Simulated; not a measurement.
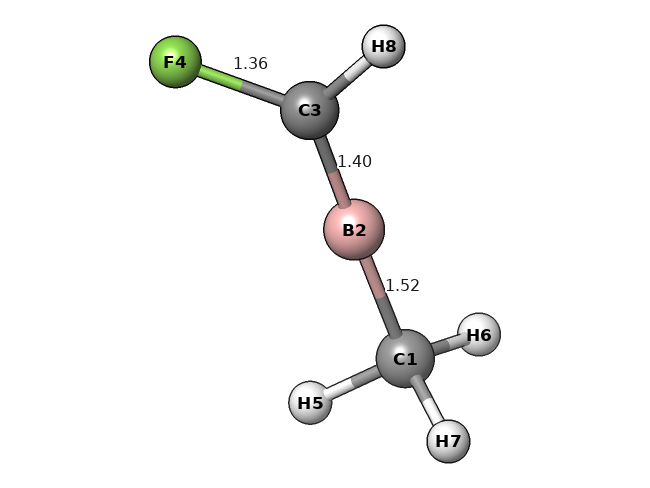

The numbers beside the sticks are distances in Å. Sticks don't show bond order. The computed structure is the end point of a PBE0-D4/def2-TZVP optimisation. No frequency run is at hand to confirm it as a minimum.

**Which of the marked bonds are single, double, triple or aromatic?**

C1–B2 single; B2–C3 double; C3–F4 single.

**Give the structure as SMILES.**

CB=CF

Cost: the PBE0-D4/def2-TZVP relaxation behind this (8 atoms in its input) took 53 s of wall time on 2 threads of Arm Neoverse V1. The host was shared with other jobs. The program was a development build.
